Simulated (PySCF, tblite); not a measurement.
# C₅H₁₂NO₂ radical, a radical with neighbours: infrared bands and interaction energy, part 2 of 3

tblite 0.8.0 and PySCF 2.14.0. Atoms count from 0, parts from 1. The steps go on from the part before.

## Step 4: Counterpoise and decomposition: PBE0-D3(BJ)/def2-SVP

The job: settings as JSON, then the geometry in Å.

```
{"job": {"kind": "inter", "xc": "PBE0", "basis": "def2-SVP", "disp": "d3bj", "pairs": true}, "charge": 0, "multiplicity": 2, "parts": [{"atoms": "0-13", "charge": 0, "multiplicity": 2}, {"atoms": "14-16", "charge": 0, "multiplicity": 1}, {"atoms": "17-19", "charge": 0, "multiplicity": 1}]}
C      2.878361     0.106677    -0.112593
C      1.735150    -0.311145    -0.104371
C      0.454172    -0.766920    -0.062678
C     -0.665242     0.052769     0.459228
C     -1.496786     0.665420    -0.698735
N     -2.608514     1.484379    -0.259277
H      3.866149     0.456881    -0.133481
H      0.228872    -1.729944    -0.495438
H     -0.282342     0.867940     1.077934
H     -1.334788    -0.567822     1.065191
H     -1.890499    -0.138904    -1.327158
H     -0.842305     1.291028    -1.310643
H     -2.271379     2.251811     0.320348
H     -3.257511     0.937742     0.297634
O     -1.941947     4.374273     0.307639
H     -1.160067     4.887850     0.099172
H     -2.443472     4.296751    -0.523459
O     -3.368330     3.559289    -1.943085
H     -4.322238     3.646782    -1.916668
H     -3.157074     2.690442    -1.543904
```

Level: PBE0-D3(BJ)/def2-SVP interaction energy, counterpoise and uncorrected, gas phase.

The program printed:

```text
part 1, own basis, geometry of the cluster
coarse grid: 11456 points
cycle   1  E = -249.4118494595  dE =  6.389e-01  |g| = 2.836e-01  |ddm| = 2.790e+00
cycle   2  E = -249.4178882268  dE = -6.039e-03  |g| = 2.835e-01  |ddm| = 7.053e-01
cycle   3  E = -249.4565234806  dE = -3.864e-02  |g| = 4.635e-02  |ddm| = 3.502e-01
cycle   4  E = -249.4575934452  dE = -1.070e-03  |g| = 1.790e-02  |ddm| = 7.204e-02
cycle   5  E = -249.4578687748  dE = -2.753e-04  |g| = 7.256e-03  |ddm| = 3.157e-02
cycle   6  E = -249.4579206740  dE = -5.190e-05  |g| = 6.110e-03  |ddm| = 1.519e-02
cycle   7  E = -249.4579513506  dE = -3.068e-05  |g| = 2.878e-03  |ddm| = 1.001e-02
cycle   8  E = -249.4579614985  dE = -1.015e-05  |g| = 1.137e-03  |ddm| = 6.102e-03
cycle   9  E = -249.4579639234  dE = -2.425e-06  |g| = 5.258e-04  |ddm| = 2.875e-03
final grid: 110008 points
cycle  10  E = -249.4920545663  dE = -2.750e-05  |g| = 4.998e-03  |ddm| = 1.793e-02
cycle  11  E = -249.4920510556  dE =  3.511e-06  |g| = 5.763e-03  |ddm| = 1.153e-02
cycle  12  E = -249.4920673790  dE = -1.632e-05  |g| = 1.060e-03  |ddm| = 6.212e-03
cycle  13  E = -249.4920679939  dE = -6.148e-07  |g| = 3.207e-04  |ddm| = 1.130e-03
cycle  14  E = -249.4920680794  dE = -8.549e-08  |g| = 1.372e-04  |ddm| = 4.668e-04
cycle  15  E = -249.4920681284  dE = -4.909e-08  |g| = 6.949e-05  |ddm| = 4.242e-04
cycle  16  E = -249.4920681466  dE = -1.816e-08  |g| = 3.503e-05  |ddm| = 3.594e-04
cycle  17  E = -249.4920681484  dE = -1.785e-09  |g| = 1.237e-05  |ddm| = 1.111e-04
cycle  18  E = -249.4920681485  dE = -1.493e-10  |g| = 3.236e-06  |ddm| = 2.996e-05
converged SCF energy = -249.4920681485

part 2, own basis, geometry of the cluster
coarse grid: 2328 points
cycle   1  E = -76.1831120205  dE = -1.032e-02  |g| = 6.499e-01  |ddm| = 1.376e+00
cycle   2  E = -76.1339407542  dE =  4.917e-02  |g| = 8.333e-01  |ddm| = 9.368e-01
cycle   3  E = -76.2612211790  dE = -1.273e-01  |g| = 2.289e-02  |ddm| = 5.498e-01
cycle   4  E = -76.2613130404  dE = -9.186e-05  |g| = 2.735e-03  |ddm| = 1.206e-02
cycle   5  E = -76.2613143176  dE = -1.277e-06  |g| = 3.360e-04  |ddm| = 1.684e-03
final grid: 21952 points
cycle   6  E = -76.2759792801  dE = -7.483e-06  |g| = 2.380e-03  |ddm| = 7.602e-03
cycle   7  E = -76.2759786741  dE =  6.059e-07  |g| = 3.017e-03  |ddm| = 3.358e-03
cycle   8  E = -76.2759802912  dE = -1.617e-06  |g| = 4.056e-05  |ddm| = 1.841e-03
cycle   9  E = -76.2759802916  dE = -4.114e-10  |g| = 6.379e-06  |ddm| = 4.198e-05
converged SCF energy = -76.2759802916

part 3, own basis, geometry of the cluster
coarse grid: 2328 points
cycle   1  E = -76.1830639179  dE = -1.352e-02  |g| = 6.499e-01  |ddm| = 1.374e+00
cycle   2  E = -76.1331768282  dE =  4.989e-02  |g| = 8.355e-01  |ddm| = 9.387e-01
cycle   3  E = -76.2613016335  dE = -1.281e-01  |g| = 2.303e-02  |ddm| = 5.518e-01
cycle   4  E = -76.2613947722  dE = -9.314e-05  |g| = 2.759e-03  |ddm| = 1.213e-02
cycle   5  E = -76.2613960702  dE = -1.298e-06  |g| = 3.390e-04  |ddm| = 1.694e-03
final grid: 21952 points
cycle   6  E = -76.2757494988  dE = -7.639e-06  |g| = 2.307e-03  |ddm| = 7.633e-03
cycle   7  E = -76.2757489266  dE =  5.722e-07  |g| = 2.930e-03  |ddm| = 3.250e-03
cycle   8  E = -76.2757504530  dE = -1.526e-06  |g| = 4.282e-05  |ddm| = 1.789e-03
cycle   9  E = -76.2757504534  dE = -4.407e-10  |g| = 6.974e-06  |ddm| = 4.273e-05
converged SCF energy = -76.2757504534

part 1, own basis, relaxed alone
coarse grid: 11456 points
cycle   1  E = -249.4115768004  dE =  6.456e-01  |g| = 2.845e-01  |ddm| = 2.791e+00
cycle   2  E = -249.4176618056  dE = -6.085e-03  |g| = 2.843e-01  |ddm| = 7.090e-01
cycle   3  E = -249.4564616274  dE = -3.880e-02  |g| = 4.591e-02  |ddm| = 3.526e-01
cycle   4  E = -249.4575141832  dE = -1.053e-03  |g| = 1.787e-02  |ddm| = 7.191e-02
cycle   5  E = -249.4577887871  dE = -2.746e-04  |g| = 7.190e-03  |ddm| = 3.146e-02
cycle   6  E = -249.4578406316  dE = -5.184e-05  |g| = 6.027e-03  |ddm| = 1.511e-02
cycle   7  E = -249.4578706339  dE = -3.000e-05  |g| = 2.895e-03  |ddm| = 9.945e-03
cycle   8  E = -249.4578807223  dE = -1.009e-05  |g| = 1.138e-03  |ddm| = 6.047e-03
cycle   9  E = -249.4578831627  dE = -2.440e-06  |g| = 5.263e-04  |ddm| = 2.889e-03
final grid: 110008 points
cycle  10  E = -249.4920865184  dE = -2.719e-05  |g| = 4.939e-03  |ddm| = 1.901e-02
cycle  11  E = -249.4920831627  dE =  3.356e-06  |g| = 5.685e-03  |ddm| = 1.140e-02
cycle  12  E = -249.4920990624  dE = -1.590e-05  |g| = 1.056e-03  |ddm| = 6.126e-03
cycle  13  E = -249.4920996770  dE = -6.146e-07  |g| = 3.109e-04  |ddm| = 1.116e-03
cycle  14  E = -249.4920997598  dE = -8.280e-08  |g| = 1.366e-04  |ddm| = 4.635e-04
cycle  15  E = -249.4920998093  dE = -4.946e-08  |g| = 6.777e-05  |ddm| = 4.327e-04
cycle  16  E = -249.4920998268  dE = -1.748e-08  |g| = 3.365e-05  |ddm| = 3.547e-04
cycle  17  E = -249.4920998284  dE = -1.658e-09  |g| = 1.209e-05  |ddm| = 1.079e-04
cycle  18  E = -249.4920998286  dE = -1.372e-10  |g| = 3.142e-06  |ddm| = 2.920e-05
converged SCF energy = -249.4920998286

part 2, own basis, relaxed alone
coarse grid: 2328 points
cycle   1  E = -76.1835667621  dE = -2.312e-03  |g| = 6.502e-01  |ddm| = 1.382e+00
cycle   2  E = -76.1370419484  dE =  4.652e-02  |g| = 8.255e-01  |ddm| = 9.260e-01
cycle   3  E = -76.2612811899  dE = -1.242e-01  |g| = 2.261e-02  |ddm| = 5.407e-01
cycle   4  E = -76.2613703363  dE = -8.915e-05  |g| = 2.637e-03  |ddm| = 1.181e-02
cycle   5  E = -76.2613715210  dE = -1.185e-06  |g| = 3.199e-04  |ddm| = 1.617e-03
final grid: 21952 points
cycle   6  E = -76.2759508184  dE = -7.924e-06  |g| = 2.500e-03  |ddm| = 8.219e-03
cycle   7  E = -76.2759501790  dE =  6.394e-07  |g| = 3.152e-03  |ddm| = 3.548e-03
cycle   8  E = -76.2759519368  dE = -1.758e-06  |g| = 3.513e-05  |ddm| = 1.912e-03
cycle   9  E = -76.2759519371  dE = -3.469e-10  |g| = 3.908e-06  |ddm| = 4.242e-05
converged SCF energy = -76.2759519371

part 3, own basis, relaxed alone: E = -76.2759519371 (as before)

cluster
final grid: 153912 points
cycle   1  E = -402.0829251926  dE = -3.368e-02  |g| = 3.182e-02  |ddm| = 6.227e-01
cycle   2  E = -402.0835383251  dE = -6.131e-04  |g| = 2.668e-02  |ddm| = 8.375e-02
cycle   3  E = -402.0838002524  dE = -2.619e-04  |g| = 7.761e-03  |ddm| = 2.669e-02
cycle   4  E = -402.0838212982  dE = -2.105e-05  |g| = 3.509e-03  |ddm| = 9.624e-03
cycle   5  E = -402.0838259103  dE = -4.612e-06  |g| = 1.860e-03  |ddm| = 4.766e-03
cycle   6  E = -402.0838277180  dE = -1.808e-06  |g| = 2.805e-04  |ddm| = 1.789e-03
cycle   7  E = -402.0838277543  dE = -3.633e-08  |g| = 7.753e-05  |ddm| = 2.978e-04
cycle   8  E = -402.0838277589  dE = -4.578e-09  |g| = 2.732e-05  |ddm| = 1.128e-04
cycle   9  E = -402.0838277602  dE = -1.240e-09  |g| = 1.474e-05  |ddm| = 7.184e-05
cycle  10  E = -402.0838277605  dE = -3.956e-10  |g| = 8.571e-06  |ddm| = 3.843e-05
converged SCF energy = -402.0838277605

part 1 in the basis of the cluster
final grid: 153912 points
cycle   1  E = -249.4951051412  dE = -3.035e-03  |g| = 9.869e-03  |ddm| = 2.055e-01
cycle   2  E = -249.4951403154  dE = -3.517e-05  |g| = 1.046e-02  |ddm| = 2.948e-02
cycle   3  E = -249.4951889379  dE = -4.862e-05  |g| = 1.708e-03  |ddm| = 1.221e-02
cycle   4  E = -249.4951904499  dE = -1.512e-06  |g| = 4.605e-04  |ddm| = 2.665e-03
cycle   5  E = -249.4951905521  dE = -1.022e-07  |g| = 1.272e-04  |ddm| = 5.910e-04
cycle   6  E = -249.4951905591  dE = -7.039e-09  |g| = 6.061e-05  |ddm| = 1.632e-04
cycle   7  E = -249.4951905610  dE = -1.925e-09  |g| = 2.622e-05  |ddm| = 7.945e-05
cycle   8  E = -249.4951905616  dE = -5.336e-10  |g| = 6.951e-06  |ddm| = 3.736e-05
converged SCF energy = -249.4951905616

part 2 in the basis of the cluster
final grid: 153912 points
cycle   1  E = -76.2802591714  dE = -4.280e-03  |g| = 1.945e-02  |ddm| = 3.471e-01
cycle   2  E = -76.2802825700  dE = -2.340e-05  |g| = 2.184e-02  |ddm| = 3.508e-02
cycle   3  E = -76.2803683656  dE = -8.580e-05  |g| = 2.329e-03  |ddm| = 1.579e-02
cycle   4  E = -76.2803695989  dE = -1.233e-06  |g| = 2.532e-04  |ddm| = 2.580e-03
cycle   5  E = -76.2803696123  dE = -1.335e-08  |g| = 1.939e-05  |ddm| = 2.222e-04
cycle   6  E = -76.2803696124  dE = -9.993e-11  |g| = 2.577e-06  |ddm| = 2.139e-05
converged SCF energy = -76.2803696124

part 3 in the basis of the cluster
final grid: 153912 points
cycle   1  E = -76.2815241559  dE = -5.773e-03  |g| = 2.592e-02  |ddm| = 3.863e-01
cycle   2  E = -76.2815227808  dE =  1.375e-06  |g| = 3.085e-02  |ddm| = 4.157e-02
cycle   3  E = -76.2816946616  dE = -1.719e-04  |g| = 2.507e-03  |ddm| = 2.148e-02
cycle   4  E = -76.2816961443  dE = -1.483e-06  |g| = 2.480e-04  |ddm| = 2.798e-03
cycle   5  E = -76.2816961572  dE = -1.295e-08  |g| = 2.573e-05  |ddm| = 2.157e-04
cycle   6  E = -76.2816961574  dE = -1.726e-10  |g| = 3.062e-06  |ddm| = 2.576e-05
converged SCF energy = -76.2816961574

parts 1 and 2 in the basis of the cluster
final grid: 153912 points
cycle   1  E = -325.7804290778  dE = -1.001e-02  |g| = 1.791e-02  |ddm| = 3.910e-01
cycle   2  E = -325.7805450989  dE = -1.160e-04  |g| = 1.889e-02  |ddm| = 4.585e-02
cycle   3  E = -325.7806800634  dE = -1.350e-04  |g| = 3.362e-03  |ddm| = 1.676e-02
cycle   4  E = -325.7806822408  dE = -2.177e-06  |g| = 2.705e-03  |ddm| = 5.558e-03
cycle   5  E = -325.7806859824  dE = -3.742e-06  |g| = 6.709e-04  |ddm| = 2.929e-03
cycle   6  E = -325.7806862184  dE = -2.359e-07  |g| = 7.523e-05  |ddm| = 7.797e-04
cycle   7  E = -325.7806862210  dE = -2.616e-09  |g| = 3.329e-05  |ddm| = 1.142e-04
cycle   8  E = -325.7806862216  dE = -6.298e-10  |g| = 7.854e-06  |ddm| = 4.676e-05
converged SCF energy = -325.7806862216

parts 1 and 3 in the basis of the cluster
final grid: 153912 points
cycle   1  E = -325.7859323236  dE = -1.775e-02  |g| = 2.417e-02  |ddm| = 4.636e-01
cycle   2  E = -325.7862086301  dE = -2.763e-04  |g| = 2.054e-02  |ddm| = 5.905e-02
cycle   3  E = -325.7863732637  dE = -1.646e-04  |g| = 5.211e-03  |ddm| = 2.132e-02
cycle   4  E = -325.7863846601  dE = -1.140e-05  |g| = 1.092e-03  |ddm| = 6.131e-03
cycle   5  E = -325.7863852562  dE = -5.961e-07  |g| = 3.511e-04  |ddm| = 1.796e-03
cycle   6  E = -325.7863853198  dE = -6.360e-08  |g| = 9.485e-05  |ddm| = 4.166e-04
cycle   7  E = -325.7863853263  dE = -6.557e-09  |g| = 7.466e-05  |ddm| = 1.687e-04
cycle   8  E = -325.7863853306  dE = -4.208e-09  |g| = 3.292e-05  |ddm| = 1.095e-04
cycle   9  E = -325.7863853321  dE = -1.588e-09  |g| = 1.475e-05  |ddm| = 7.656e-05
cycle  10  E = -325.7863853326  dE = -4.513e-10  |g| = 7.655e-06  |ddm| = 4.592e-05
converged SCF energy = -325.7863853326

parts 2 and 3 in the basis of the cluster
final grid: 153912 points
cycle   1  E = -152.5697669348  dE = -1.562e-02  |g| = 3.610e-02  |ddm| = 5.879e-01
cycle   2  E = -152.5698733367  dE = -1.064e-04  |g| = 4.051e-02  |ddm| = 6.693e-02
cycle   3  E = -152.5701662592  dE = -2.929e-04  |g| = 4.868e-03  |ddm| = 2.931e-02
cycle   4  E = -152.5701715290  dE = -5.270e-06  |g| = 1.396e-03  |ddm| = 5.539e-03
cycle   5  E = -152.5701718204  dE = -2.914e-07  |g| = 6.986e-04  |ddm| = 1.369e-03
cycle   6  E = -152.5701719081  dE = -8.768e-08  |g| = 3.296e-05  |ddm| = 4.733e-04
cycle   7  E = -152.5701719084  dE = -2.658e-10  |g| = 8.202e-06  |ddm| = 3.887e-05
converged SCF energy = -152.5701719084

Interaction energy (kcal/mol)
  counterpoise      -18.526
  uncorrected       -26.970
  dispersion part    -1.853
  deformation         0.106
  binding           -18.420

Decomposition of the uncorrected value (kcal/mol)
  electrostatic     -26.662
  Pauli              23.245
  orbital           -21.700
  dispersion         -1.853

Charge of each part in the cluster: 0.030 -0.017 -0.013

Pairs (kcal/mol): 1-2 -3.885, 1-3 -6.754, 2-3 -5.478
  two-body sum -16.117, many-body rest -2.410
```

Wall time 84 s (1 thread of Arm Neoverse V2, shared host); peak memory 0.6 GiB.

Contacts at this geometry (a selection, picked against the atoms' radii; other short pairs can be missing):

| atoms | distance (Å) | kind (by distance and angle) | angle (°) |
| --- | --- | --- | --- |
| H19···N5 | 1.84 | hydrogen bond | 158 |
| H16···O17 | 1.85 | hydrogen bond | 161 |
| H12···O14 | 2.15 | hydrogen bond | 142 |

The decomposition goes in steps from the parts' own densities: electrostatics between them unchanged, then the rise on making their orbitals orthogonal (called Pauli here; it holds the exchange-correlation between the parts too, so it can be small or negative at long range), then orbital relaxation, then the dispersion term. Charges of the parts share the cluster's density out in proportion to the parts' own densities.

The SCF energies in the log hold no dispersion term; the tabulated energies do.

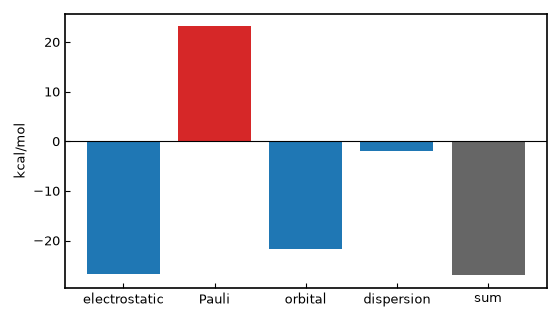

The terms of the uncorrected interaction energy.

The parts:

| part | SMILES | deformation (kcal/mol) | HOMO alone (eV) | charge in the cluster (e) |
| --- | --- | --- | --- | --- |
| 1 | C#C[CH]CCN | 0.00 | -5.66 | 0.030 |
| 2 | O | -0.02 | -8.28 | -0.017 |
| 3 | O | 0.13 | -8.28 | -0.013 |

A deformation below zero shows that the part was relaxed at another level.

(Continued in part 3 of 3.)
